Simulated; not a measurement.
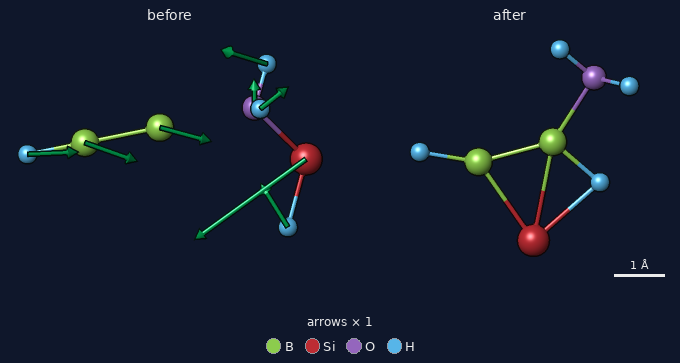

The structure of B2SiH4O before (left) and after (right) a relaxation, at one scale. The green arrows give the displacements, at their true length.

A ball-and-stick model, seen at a tilt.

Level of theory: RKS PBE-D4/def2-SVP.

Input
```yaml
crystal:
  periodic: [false, false, false]
  atoms:
    - {symbol: B, position_ang: [-0.342299, 1.827354, -1.648476]}
    - {symbol: B, position_ang: [0.027737, 0.716233, -0.652829]}
    - {symbol: Si, position_ang: [-0.372038, -1.985572, 0.750969]}
    - {symbol: O, position_ang: [0.480208, -0.570683, 0.744373]}
    - {symbol: H, position_ang: [-0.625497, 2.679445, -2.409837]}
    - {symbol: H, position_ang: [0.315001, -0.043169, 1.541453]}
    - {symbol: H, position_ang: [1.411146, -0.843106, 0.738049]}
    - {symbol: H, position_ang: [-1.741174, -1.895383, 0.385276]}
basis:
  gaussian: {orbitals: def2-SVP}
hamiltonian: {xc: pbe, dispersion: d4}
relax: {f_tol: 0.03, max_steps: 250}
```

Run as
```bash
dft run in.yaml --threads 2 --pin off --events-out ev --progress --plain --max-ram 4352MiB
```

Summarise the run.

After 29 accepted moves (33 points after the start) the energy has fallen by 8.751 eV. The largest force component goes from 7.8 to 0.019 eV/Å. The line search rejected the trial steps at points 20, 27, 30, 32 of the run, counted from 0. Si3 moves most after the best rigid fit: 2.79 Å. By element the largest moves are Si 2.79 Å, H 1.28 Å, B 1.19 Å, O 0.61 Å. Some distances before and after: B1–Si3 4.505 → 1.961 Å, B2–H8 3.321 → 1.284 Å, Si3–H7 2.118 → 4.089 Å, Si3–O4 1.652 → 3.600 Å. New bonds form, among them: B1–Si3 (4.51 → 1.96 Å), B2–H8 (3.32 → 1.28 Å), B2–O4 (1.95 → 1.59 Å), B2–Si3 (3.07 → 2.07 Å). Bonds break, among them: Si3–O4 (1.65 → 3.60 Å). Bond angles that change, for instance: B2–B1–H5 179.9° → 154.0°.

The run behind this (8 atoms in its input) took 42 s on 2 threads of Arm Neoverse V2. The host was shared, so the time is rough. The program was a development build.
